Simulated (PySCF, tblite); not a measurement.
# C7H5NO: a rotation path, then NMR shifts on frames, part 2 of 2

tblite 0.8.0 and PySCF 2.14.0. Atoms count from 0. The steps go on from the part before.

### Step 5. NMR shieldings: image 4, PBE0/pcSseg-1

Job settings and geometry (Å):

```
{"job": {"kind": "nmr", "xc": "PBE0", "basis": "pcSseg-1", "pop": false}, "charge": 0, "multiplicity": 1}
C      2.642300    -1.383100    -1.104700
C      2.291900    -0.473200    -0.404100
C      1.879700     0.598200     0.417800
C      0.615100     0.767900     0.754800
C     -0.472800     1.482400     1.417600
C     -0.785200     0.392400     0.734800
N     -1.747100    -0.484100     0.257500
C     -2.296500    -0.351700    -0.980000
O     -2.115300     0.569000    -1.727100
H      2.958100    -2.167400    -1.724500
H      2.646700     1.283000     0.753900
H     -0.775800     2.310400     2.012900
H     -1.878300    -1.340600     0.776900
H     -2.963700    -1.203700    -1.207800
```

With the program's defaults for keys left out, this is: GIAO PBE0/pcSseg-1 NMR shielding, non-relativistic, gas phase.

What it wrote:

```text
coarse grid: 12856 points
cycle   1  E = -398.7816236321  dE =  1.978e+00  |g| = 9.046e-01  |ddm| = 3.830e+00
cycle   2  E = -398.1093426479  dE =  6.723e-01  |g| = 2.007e+00  |ddm| = 2.845e+00
cycle   3  E = -398.9564955392  dE = -8.472e-01  |g| = 2.012e-01  |ddm| = 2.154e+00
cycle   4  E = -398.9639067371  dE = -7.411e-03  |g| = 1.043e-01  |ddm| = 3.226e-01
cycle   5  E = -398.9661831575  dE = -2.276e-03  |g| = 3.869e-02  |ddm| = 1.285e-01
cycle   6  E = -398.9665322340  dE = -3.491e-04  |g| = 8.401e-03  |ddm| = 3.899e-02
cycle   7  E = -398.9665471401  dE = -1.491e-05  |g| = 3.223e-03  |ddm| = 9.370e-03
cycle   8  E = -398.9665492301  dE = -2.090e-06  |g| = 1.037e-03  |ddm| = 3.537e-03
final grid: 127520 points
cycle   9  E = -399.0306386590  dE = -1.639e-05  |g| = 1.190e-02  |ddm| = 4.676e-02
cycle  10  E = -399.0305601472  dE =  7.851e-05  |g| = 2.347e-02  |ddm| = 2.546e-02
cycle  11  E = -399.0306665016  dE = -1.064e-04  |g| = 2.063e-03  |ddm| = 1.752e-02
cycle  12  E = -399.0306674876  dE = -9.860e-07  |g| = 3.542e-04  |ddm| = 2.106e-03
cycle  13  E = -399.0306675117  dE = -2.407e-08  |g| = 1.684e-04  |ddm| = 4.874e-04
cycle  14  E = -399.0306675186  dE = -6.847e-09  |g| = 3.032e-05  |ddm| = 1.739e-04
cycle  15  E = -399.0306675187  dE = -1.473e-10  |g| = 1.823e-05  |ddm| = 3.919e-05
converged SCF energy = -399.0306675187

GIAO shielding tensors (ppm)
atom      isotropic    diamagn.    paramagn.     s11        s22        s33       span
  0 C      105.544     260.263    -154.719     37.227     61.243    218.164    180.937
  1 C      100.531     257.455    -156.924     -0.516      6.469    295.641    296.157
  2 C      119.843     256.092    -136.249     59.329    130.196    170.005    110.676
  3 C       48.740     255.662    -206.922    -72.300     24.323    194.198    266.497
  4 C       42.297     259.988    -217.691    -71.069     17.070    180.890    251.959
  5 C       33.970     245.843    -211.873    -67.710     26.555    143.065    210.774
  6 N      143.968     332.432    -188.464     62.374    131.288    238.242    175.868
  7 C       28.384     242.160    -213.776    -71.298     64.035     92.414    163.713
  8 O     -123.326     401.120    -524.446   -461.596   -241.230    332.850    794.446
  9 H       29.459      35.186      -5.727     25.164     25.648     37.564     12.400
 10 H       26.961      27.404      -0.443     22.299     28.298     30.286      7.987
 11 H       23.640      33.695     -10.055     21.498     24.522     24.899      3.401
 12 H       26.469      32.981      -6.512     22.743     24.803     31.861      9.118
 13 H       23.503      25.380      -1.876     20.434     22.815     27.262      6.828
```

Wall time 34 s (1 thread of Arm Neoverse N1, shared host); peak memory 0.82 GiB.

In short: δ C7 158.5, C5 153.0, C4 144.6, C3 138.2, H13 8.21, H11 8.08 ppm.

### Step 6. NMR shieldings: image 6, PBE0/pcSseg-1

Job settings and geometry (Å):

```
{"job": {"kind": "nmr", "xc": "PBE0", "basis": "pcSseg-1", "pop": false}, "charge": 0, "multiplicity": 1}
C      2.426700    -1.254500    -1.313100
C      2.135100    -0.376600    -0.547900
C      1.807000     0.631400     0.383400
C      0.564200     0.830000     0.784900
C     -0.451700     1.441600     1.626000
C     -0.837200     0.470700     0.802100
N     -1.818900    -0.334400     0.308200
C     -1.905500    -0.647800    -1.024000
O     -1.198300    -0.209200    -1.883400
H      2.678400    -2.002600    -2.002800
H      2.617200     1.244300     0.754400
H     -0.703600     2.154800     2.372400
H     -2.570400    -0.604300     0.930000
H     -2.743600    -1.343900    -1.212400
```

Level: GIAO PBE0/pcSseg-1 NMR shielding, non-relativistic, gas phase.

What it wrote:

```text
coarse grid: 12856 points
cycle   1  E = -398.7834418669  dE =  2.003e+00  |g| = 9.122e-01  |ddm| = 3.815e+00
cycle   2  E = -398.0715735469  dE =  7.119e-01  |g| = 2.051e+00  |ddm| = 2.925e+00
cycle   3  E = -398.9664049858  dE = -8.948e-01  |g| = 1.884e-01  |ddm| = 2.196e+00
cycle   4  E = -398.9729694877  dE = -6.565e-03  |g| = 9.659e-02  |ddm| = 2.907e-01
cycle   5  E = -398.9748638650  dE = -1.894e-03  |g| = 3.702e-02  |ddm| = 1.177e-01
cycle   6  E = -398.9752018450  dE = -3.380e-04  |g| = 8.133e-03  |ddm| = 4.159e-02
cycle   7  E = -398.9752153204  dE = -1.348e-05  |g| = 3.510e-03  |ddm| = 9.088e-03
cycle   8  E = -398.9752178360  dE = -2.516e-06  |g| = 1.115e-03  |ddm| = 3.728e-03
final grid: 127520 points
cycle   9  E = -399.0388834994  dE = -1.749e-05  |g| = 1.171e-02  |ddm| = 4.884e-02
cycle  10  E = -399.0388093707  dE =  7.413e-05  |g| = 2.287e-02  |ddm| = 2.451e-02
cycle  11  E = -399.0389105993  dE = -1.012e-04  |g| = 2.122e-03  |ddm| = 1.649e-02
cycle  12  E = -399.0389116476  dE = -1.048e-06  |g| = 2.635e-04  |ddm| = 2.186e-03
cycle  13  E = -399.0389116559  dE = -8.247e-09  |g| = 1.934e-04  |ddm| = 4.304e-04
cycle  14  E = -399.0389116648  dE = -8.970e-09  |g| = 4.268e-05  |ddm| = 1.878e-04
cycle  15  E = -399.0389116652  dE = -3.710e-10  |g| = 1.890e-05  |ddm| = 4.735e-05
converged SCF energy = -399.0389116652

GIAO shielding tensors (ppm)
atom      isotropic    diamagn.    paramagn.     s11        s22        s33       span
  0 C      105.892     260.835    -154.942     36.361     62.047    219.268    182.907
  1 C      100.259     257.039    -156.780     -0.482      6.597    294.662    295.143
  2 C      121.239     255.995    -134.757     63.103    131.009    169.605    106.502
  3 C       53.859     251.831    -197.972    -66.396     34.440    193.532    259.927
  4 C       68.670     259.869    -191.199    -17.569     39.719    183.860    201.430
  5 C       40.399     249.292    -208.893    -64.395     22.896    162.697    227.092
  6 N      122.234     331.703    -209.469     26.748    147.113    192.842    166.095
  7 C       28.054     243.073    -215.019    -77.243     68.980     92.424    169.668
  8 O     -160.539     402.769    -563.308   -532.057   -287.482    337.922    869.979
  9 H       29.558      35.162      -5.604     25.173     25.844     37.655     12.481
 10 H       27.116      27.201      -0.085     22.338     28.491     30.519      8.181
 11 H       24.607      33.997      -9.390     23.628     24.592     25.601      1.973
 12 H       25.354      30.921      -5.568     21.231     25.037     29.793      8.562
 13 H       23.326      25.807      -2.481     19.729     23.167     27.083      7.354
```

Wall time 34 s (1 thread of Arm Neoverse N1, shared host); peak memory 0.78 GiB.

This run: δ C7 158.9, C5 146.5, C3 133.1, C4 118.3, H13 8.39, H11 7.11 ppm.

### Step 7. NMR shieldings: image 8, PBE0/pcSseg-1

Job settings and geometry (Å):

```
{"job": {"kind": "nmr", "xc": "PBE0", "basis": "pcSseg-1", "pop": false}, "charge": 0, "multiplicity": 1}
C      2.484500    -1.004500    -1.533900
C      2.153900    -0.281600    -0.634100
C      1.807500     0.576500     0.429700
C      0.561100     0.766800     0.827400
C     -0.429100     1.380200     1.690800
C     -0.865700     0.536100     0.755100
N     -1.935100    -0.068600     0.189100
C     -1.876600    -0.950100    -0.864600
O     -0.885400    -1.305600    -1.429100
H      2.751200    -1.638700    -2.324500
H      2.619300     1.092200     0.927000
H     -0.649600     2.036800     2.496200
H     -2.843100     0.157800     0.577600
H     -2.893700    -1.297800    -1.128600
```

Method: GIAO PBE0/pcSseg-1 NMR shielding, non-relativistic, gas phase.

What it wrote:

```text
coarse grid: 12856 points
cycle   1  E = -398.7837782240  dE =  2.011e+00  |g| = 9.193e-01  |ddm| = 3.828e+00
cycle   2  E = -398.0358567218  dE =  7.479e-01  |g| = 2.092e+00  |ddm| = 3.265e+00
cycle   3  E = -398.9716528602  dE = -9.358e-01  |g| = 1.842e-01  |ddm| = 2.482e+00
cycle   4  E = -398.9780473252  dE = -6.394e-03  |g| = 9.459e-02  |ddm| = 2.899e-01
cycle   5  E = -398.9798433249  dE = -1.796e-03  |g| = 3.630e-02  |ddm| = 1.098e-01
cycle   6  E = -398.9801564244  dE = -3.131e-04  |g| = 9.644e-03  |ddm| = 3.972e-02
cycle   7  E = -398.9801735868  dE = -1.716e-05  |g| = 4.932e-03  |ddm| = 9.499e-03
cycle   8  E = -398.9801790273  dE = -5.441e-06  |g| = 1.334e-03  |ddm| = 4.468e-03
final grid: 127520 points
cycle   9  E = -399.0441195236  dE = -1.514e-05  |g| = 1.220e-02  |ddm| = 4.788e-02
cycle  10  E = -399.0440369367  dE =  8.259e-05  |g| = 2.403e-02  |ddm| = 2.756e-02
cycle  11  E = -399.0441488076  dE = -1.119e-04  |g| = 2.144e-03  |ddm| = 1.920e-02
cycle  12  E = -399.0441498696  dE = -1.062e-06  |g| = 3.469e-04  |ddm| = 2.254e-03
cycle  13  E = -399.0441498898  dE = -2.021e-08  |g| = 2.021e-04  |ddm| = 4.963e-04
cycle  14  E = -399.0441498991  dE = -9.319e-09  |g| = 6.021e-05  |ddm| = 1.889e-04
cycle  15  E = -399.0441499000  dE = -8.507e-10  |g| = 1.824e-05  |ddm| = 6.163e-05
converged SCF energy = -399.0441499000

GIAO shielding tensors (ppm)
atom      isotropic    diamagn.    paramagn.     s11        s22        s33       span
  0 C      102.417     261.144    -158.727     32.979     60.514    213.757    180.778
  1 C      102.409     256.212    -153.802      0.791     11.672    294.765    293.974
  2 C      121.529     255.679    -134.150     63.851    132.356    168.380    104.529
  3 C       59.182     249.515    -190.332    -61.732     45.096    194.183    255.916
  4 C       80.912     259.729    -178.818      3.500     50.832    188.403    184.903
  5 C       46.245     250.270    -204.025    -61.698     28.448    171.986    233.684
  6 N      110.077     331.522    -221.446      3.892    157.172    169.167    165.275
  7 C       30.743     243.104    -212.361    -78.613     79.359     91.484    170.098
  8 O     -156.104     404.004    -560.108   -518.660   -287.966    338.315    856.975
  9 H       29.310      35.207      -5.897     24.925     25.731     37.275     12.350
 10 H       27.014      26.954       0.060     21.725     28.845     30.471      8.746
 11 H       25.024      34.289      -9.265     24.237     24.454     26.383      2.146
 12 H       24.885      30.663      -5.779     20.504     25.447     28.703      8.199
 13 H       23.344      25.484      -2.140     19.145     23.593     27.296      8.151
```

It took 34 s on 1 thread of Arm Neoverse N1, shared host; peak memory 0.99 GiB.

Key values: δ C7 156.2, C5 140.7, C3 127.7, C4 106.0, H13 8.37, H12 6.83 ppm.

### Step 8. Comparing the runs: NMR shifts

Shifts (ppm) of some atoms, chosen among heavy atoms and hydrogens apart, with basis size and wall time:

| frame | C5 | C3 | C4 | H12 | H11 | N6 | O8 | functions | time |
| --- | --- | --- | --- | --- | --- | --- | --- | --- | --- |
| image 0 | 138.8 | 127.9 | 112.4 | 7.64 | 7.06 | 155.4 | 487.9 | 178 | 34 s |
| image 2 | 142.8 | 133.2 | 123.7 | 6.89 | 7.36 | 147.2 | 475.4 | 178 | 34 s |
| image 4 | 153.0 | 138.2 | 144.6 | 5.25 | 8.08 | 123.8 | 459.4 | 178 | 34 s |
| image 6 | 146.5 | 133.1 | 118.3 | 6.36 | 7.11 | 145.5 | 496.6 | 178 | 34 s |
| image 8 | 140.7 | 127.7 | 106.0 | 6.83 | 6.69 | 157.7 | 492.2 | 178 | 34 s |

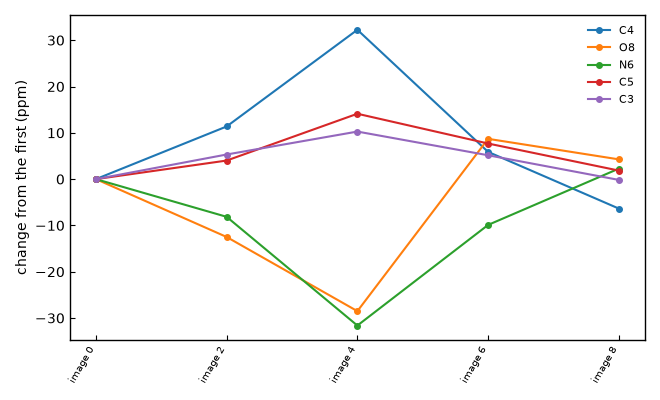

How five of the tabulated atoms move from run to run.

### Step 9. Summary of results

What follows sums up all 2 parts.

```
                                       quantity                                             value
                                        barrier                0.428 eV (9.9 kcal/mol) at image 4
                          end to end (GFN2-xTB)                                          0.135 eV
¹³C shifts against TMS (PBE0/pcSseg-1, image 0)  159.8, 138.8, 127.9, 112.4, 88.1, 80.2, 60.8 ppm
 ¹H shifts against TMS (PBE0/pcSseg-1, image 0)                  8.41, 7.64, 7.06, 4.48, 2.32 ppm
¹⁵N shifts against NH3 (PBE0/pcSseg-1, image 0)                                         155.4 ppm
¹⁷O shifts against H2O (PBE0/pcSseg-1, image 0)                                         487.9 ppm
                       range of the shift of C4                                106.0 to 144.6 ppm
```

Along the band the dihedral turns by 180°, and the top (dihedral -81°) lies 9.9 kcal/mol above the start (GFN2-xTB, rough), so at room temperature this motion is fast. The top was not checked by a frequency run. Shifts at one fixed geometry are not the observed spectrum, which averages over the motion. In the first frame run (image 0): Shielding is most anisotropic at O8 (span 867 ppm, paramagnetic term -550 ppm). In ppm, C4 moves most: its shift spreads over 38.6 ppm, from 106.0 (image 8) to 144.6 (image 4).
